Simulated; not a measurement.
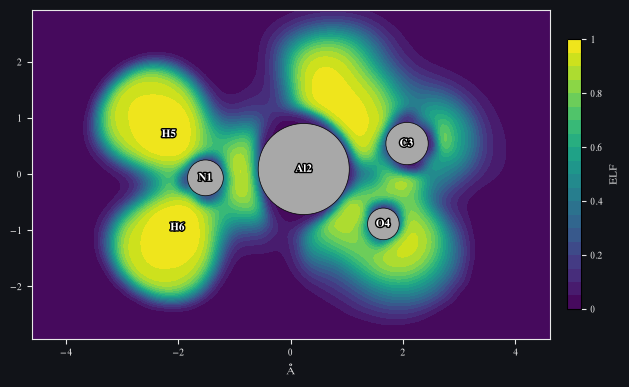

Figure 1: CH4AlNO (SMILES [NH2][Al]1[CH2][O]1). ELF on the plane of atoms N1, Al2 and O4. Grey discs cover the atomic cores.

These are results of an electronic-structure code, RKS B3LYP-D4/def2-SVP, not measurements.

```xyz
8

N    -0.8774    1.7910   -0.3474
Al   -1.1672    0.0617   -0.2250
C    -1.5605   -1.7857   -0.3697
O    -1.0706   -1.2197    0.9202
H    -1.0220    2.3471   -1.1840
H    -0.5394    2.3764    0.4111
H    -0.8716   -2.5260   -0.8080
H    -2.5790   -2.2011   -0.3025
```

Q: Read the bonding off the picture.

A:
- The plane passes through N, Al, C, O and H nuclei.
- C–O (1.49 Å): the ELF peaks at about 0.85 between the atoms, as expected for a shared but strongly polarised pair.
- Al–O (1.72 Å): the ELF peaks at about 0.85 in the valence shell of O, 0.6 Å from its nucleus, and is about 0.40 at the midpoint.
- Al–N (1.76 Å): the ELF peaks at about 0.90 in the valence shell of N, 0.6 Å from its nucleus, and is about 0.55 at the midpoint.
- C–Al (1.89 Å): the ELF peaks at about 0.80 between the atoms; a shared but strongly polarised pair.
- N–H (1.01 Å): the ELF climbs to about 1 towards the hydrogen, as it does in any bond to H; an ordinary covalent bond to hydrogen.
- The ELF also peaks beside O4, away from the bonds: lone-pair regions.

Cost: the B3LYP-D4/def2-SVP relaxation behind this (8 atoms in its input) took 24 s on one thread of Intel Xeon Platinum 8488C (Sapphire Rapids). Command: `dft run input.yaml --threads 1 --pin off --max-ram 2048MiB --backend cpu --events-out ev --progress --plain --runs-dir out`. The host was shared with other jobs. The program was a development build.
